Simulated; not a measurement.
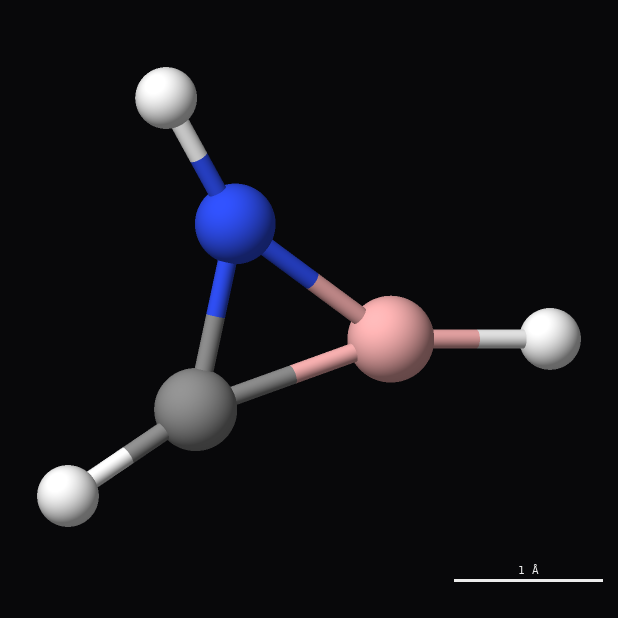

A ball-and-stick model of a molecule. Every bond is drawn as one stick, whatever its order. Colours: boron pink, carbon grey, nitrogen blue, hydrogen white.

The species has charge +1 and is a spin singlet. The computed structure is the end point of a PBE0-D4/def2-TZVP optimisation. No frequency run is at hand to confirm it as a minimum.

Question: Which formula does it have?

Answer: CH₃BN⁺, 6 atoms: 1 carbon, 3 hydrogen, 1 boron and 1 nitrogen.

Question: Name functional groups in it.

Answer: Among them: B–H bond.

Timing: the PBE0-D4/def2-TZVP relaxation behind this (6 atoms in its input) took 9 s (wall time) on 2 threads of Arm Neoverse V1. The host was shared, so the time is rough. The program was a development build.
